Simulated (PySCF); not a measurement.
# Spin–spin coupling calculation of C7H11NO

System: C7H11NO.
Method: B3LYP/6-31G* H:pcJ-1 indirect spin-spin coupling, non-relativistic, gas phase (PySCF 2.14.0).

The geometry comes from this level: GFN2-xTB.

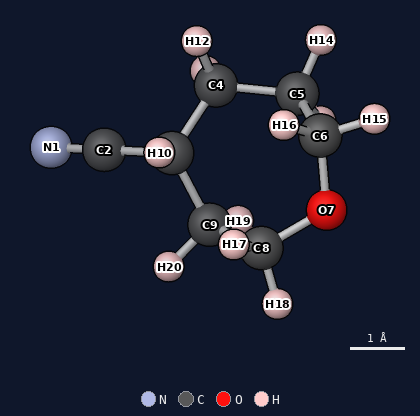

Fig. 1: The structure as given in the input (ball-and-stick view, seen at a tilt; atoms are numbered from 1 in the order of the input).

Results in brief

| quantity | value |
| --- | --- |
| outcome | converged |
| total energy | −403.320993 hartree |
| HOMO | −7.20 eV |
| LUMO | 0.68 eV |
| dipole moment | 3.18 D |
| hardware | 1 CPU thread, shared host |
| wall time | 66 s |
| peak memory | 1.1 GiB |

Input
```
{"job": {"xc": "B3LYP", "basis": {"default": "6-31G*", "H": "pcJ-1"}, "nuclei": ["H", "F", "P", "Si", "B"], "kind": "j"}, "charge": 0, "multiplicity": 1}
N      3.639723    -0.381393    -0.744410
C      2.570467    -0.229790    -0.369482
C      1.211767    -0.041994     0.086777
C      0.482537    -1.399120     0.011569
C     -1.041636    -1.296932    -0.093362
C     -1.677993    -0.208258     0.779110
O     -1.776461     1.032549     0.116172
C     -0.583489     1.768588     0.035060
C      0.556290     1.084860    -0.729415
H      1.271428     0.285734     1.133110
H      0.848747    -1.954717    -0.855702
H      0.748731    -1.975157     0.900975
H     -1.337412    -1.093183    -1.124029
H     -1.463483    -2.265065     0.181029
H     -2.713677    -0.480004     0.999439
H     -1.138816    -0.099676     1.731030
H     -0.232329     2.030404     1.047557
H     -0.865097     2.689941    -0.481217
H      0.185696     0.698153    -1.679210
H      1.309858     1.845738    -0.948039
```

The first line tells a small driver script what to run in PySCF; the rest is the geometry in Å.

Run as:
```bash
OMP_NUM_THREADS=1 python <driver script> task.json out
```

The program's output
```
coarse grid: 16576 points
cycle   1  E = -403.2697954064  dE =  1.197e+00  |g| = 7.318e-01  |ddm| = 4.028e+00
cycle   2  E = -403.0254535858  dE =  2.443e-01  |g| = 1.309e+00  |ddm| = 2.015e+00
cycle   3  E = -403.3752167580  dE = -3.498e-01  |g| = 2.440e-01  |ddm| = 1.414e+00
cycle   4  E = -403.3873446154  dE = -1.213e-02  |g| = 9.464e-02  |ddm| = 2.610e-01
cycle   5  E = -403.3891304669  dE = -1.786e-03  |g| = 2.469e-02  |ddm| = 1.013e-01
cycle   6  E = -403.3892525948  dE = -1.221e-04  |g| = 7.620e-03  |ddm| = 2.642e-02
cycle   7  E = -403.3892654478  dE = -1.285e-05  |g| = 1.003e-03  |ddm| = 7.747e-03
cycle   8  E = -403.3892656996  dE = -2.518e-07  |g| = 2.010e-04  |ddm| = 1.333e-03
final grid: 159752 points
cycle   9  E = -403.3209784416  dE = -9.251e-05  |g| = 7.503e-03  |ddm| = 4.974e-02
cycle  10  E = -403.3209712841  dE =  7.158e-06  |g| = 9.387e-03  |ddm| = 1.477e-02
cycle  11  E = -403.3209921091  dE = -2.082e-05  |g| = 2.133e-03  |ddm| = 8.920e-03
cycle  12  E = -403.3209929418  dE = -8.327e-07  |g| = 8.665e-04  |ddm| = 2.508e-03
cycle  13  E = -403.3209930966  dE = -1.548e-07  |g| = 1.827e-04  |ddm| = 7.760e-04
cycle  14  E = -403.3209931024  dE = -5.794e-09  |g| = 8.406e-05  |ddm| = 2.119e-04
cycle  15  E = -403.3209931038  dE = -1.399e-09  |g| = 1.175e-05  |ddm| = 8.573e-05
cycle  16  E = -403.3209931038  dE = -3.490e-11  |g| = 2.330e-06  |ddm| = 1.351e-05
```

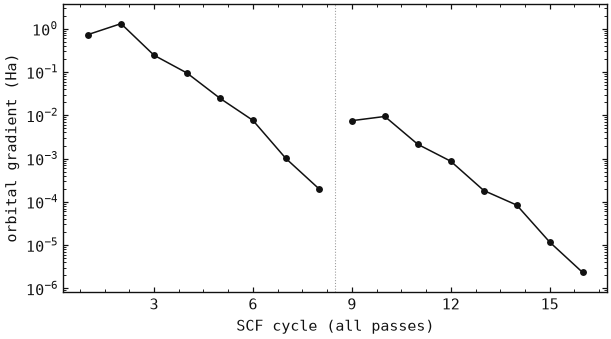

Fig. 2: Convergence of the self-consistent field: orbital gradient against the SCF cycle. The dotted line marks the change from a coarse to the final integration grid. The first 8 cycles use a coarse grid, the final grid takes over at cycle 9, and the field converges after 16 cycles in all.

```
converged SCF energy = -403.3209931038

Indirect spin-spin couplings (Hz)
  i      j    bonds     total        FC       PSO       DSO        SD
  9 H   10 H    3     11.195    11.897     1.595    -2.298         -
  9 H   11 H    3      9.654     9.283    -0.471     0.843         -
  9 H   12 H    4     -0.320     0.092     0.966    -1.378         -
  9 H   13 H    4     -0.943    -0.613     0.809    -1.139         -
  9 H   14 H    5     -0.197     0.106     0.692    -0.995         -
  9 H   15 H    5      0.702    -0.080    -1.779     2.561         -
  9 H   16 H    4      0.293    -0.554    -1.817     2.663         -
  9 H   17 H    4     -0.162     0.209     0.817    -1.187         -
  9 H   18 H    3     11.092    11.809     1.663    -2.380         -
  9 H   19 H    3      0.916     0.993     0.420    -0.496         -
 10 H   11 H    2    -14.958   -14.752     1.612    -1.817         -
 10 H   12 H    3      8.503     8.262    -0.323     0.564         -
 10 H   13 H    3      1.017     1.150     0.402    -0.535         -
 10 H   14 H    4      0.488     0.914     1.148    -1.574         -
 10 H   15 H    4     -0.789    -0.354     1.039    -1.474         -
 10 H   16 H    5     -0.272     0.105     0.948    -1.325         -
 10 H   17 H    5     -0.400    -0.027     0.900    -1.272         -
 10 H   19 H    4     -0.673    -0.344     0.779    -1.108         -
 11 H   12 H    3     12.474    13.260     1.639    -2.424         -
 11 H   13 H    3      8.294     8.093    -0.215     0.416         -
 11 H   14 H    4     -0.747    -0.453     0.682    -0.976         -
 11 H   17 H    5     -0.234     0.218     1.052    -1.504         -
 11 H   18 H    4     -0.767    -0.317     1.075    -1.525         -
 11 H   19 H    4      0.179     0.634     1.215    -1.670         -
 12 H   13 H    2    -16.035   -15.807     1.648    -1.877         -
 12 H   14 H    3      0.689     0.890     0.536    -0.737         -
 12 H   15 H    3      8.948     9.773     1.651    -2.476         -
 12 H   16 H    5     -0.399     0.029     0.932    -1.359         -
 12 H   17 H    5     -0.206     0.039     0.463    -0.709         -
 12 H   18 H    5      0.950     0.138    -1.924     2.736         -
 13 H   14 H    3      7.614     7.388    -0.272     0.498         -
 13 H   15 H    3      0.162     0.415     0.623    -0.876         -
 13 H   16 H    5     -0.451    -0.036     0.949    -1.363         -
 13 H   17 H    5     -0.395     0.107     1.137    -1.639         -
 13 H   18 H    5     -0.280     0.005     0.673    -0.958         -
 13 H   19 H    5     -0.509    -0.029     1.157    -1.637         -
 14 H   15 H    2    -13.187   -12.852     1.469    -1.804         -
 14 H   16 H    4     -0.704    -0.231     0.965    -1.438         -
 14 H   17 H    4     -0.200     0.372     1.351    -1.923         -
 14 H   18 H    5     -0.336     0.045     0.817    -1.197         -
 14 H   19 H    5     -0.527    -0.006     1.197    -1.719         -
 15 H   16 H    4      0.548    -0.065    -1.366     1.979         -
 15 H   17 H    4     -1.050    -0.469     1.168    -1.748         -
 15 H   18 H    5     -0.353     0.008     0.771    -1.131         -
 15 H   19 H    5     -0.316     0.007     0.765    -1.088         -
 16 H   17 H    2    -12.868   -12.517     1.495    -1.846         -
 16 H   18 H    3     10.271    11.104     1.679    -2.512         -
 16 H   19 H    3      0.877     0.873     0.240    -0.236         -
 17 H   18 H    3      1.931     1.991     0.258    -0.318         -
 17 H   19 H    3      5.073     4.893    -0.140     0.321         -
 18 H   19 H    2    -15.568   -15.391     1.539    -1.716         -
```

Hardware: one thread of Arm Neoverse V2. The machine was shared with other jobs.
